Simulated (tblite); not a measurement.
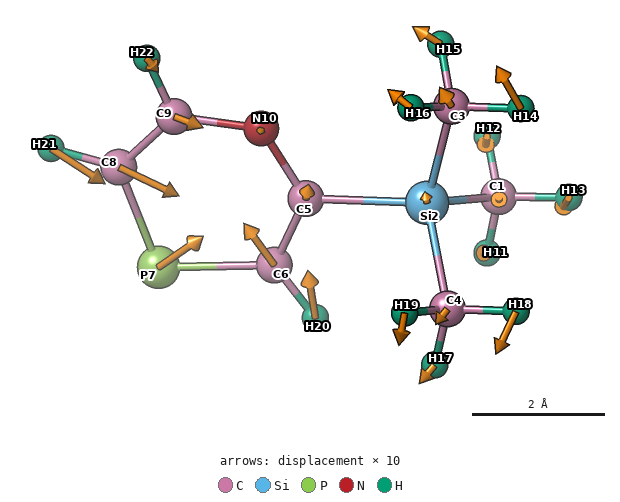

A relaxation of C₇H₁₂NPSi. The starting structure is drawn; orange arrows show the displacements, 10 times their true length. The two geometries are superimposed by the best rigid fit.

The picture is a ball-and-stick view, seen at a tilt.

Theory: GFN2-xTB geometry optimisation, gas phase in tblite. 

Q: Describe the change and its energy.

A: The energy falls by 51.0 kJ/mol in 35 geometry steps. The largest move after the best rigid fit is that of C8, 0.10 Å. Largest moves by element: C 0.10 Å, P 0.10 Å, H 0.10 Å, Si 0.02 Å, N 0.01 Å. Near-neighbour distances that change, for instance: C6–P7 1.850 → 1.733 Å, P7–C8 1.847 → 1.736 Å, C9–N10 1.370 → 1.319 Å, C1–Si2 1.875 → 1.910 Å. Bond angles that change, for instance: C5–C6–H20 122.3° → 117.7°, C6–C5–N10 128.4° → 124.6°, C5–C6–P7 121.8° → 125.3°.

The GFN2-xTB geometry optimisation behind this (22 atoms in its input) needed 0.35 s of wall time on one thread of Intel Xeon Platinum 8488C, with a peak memory of 0.18 GiB. The host was shared with other jobs, which can slow a run.
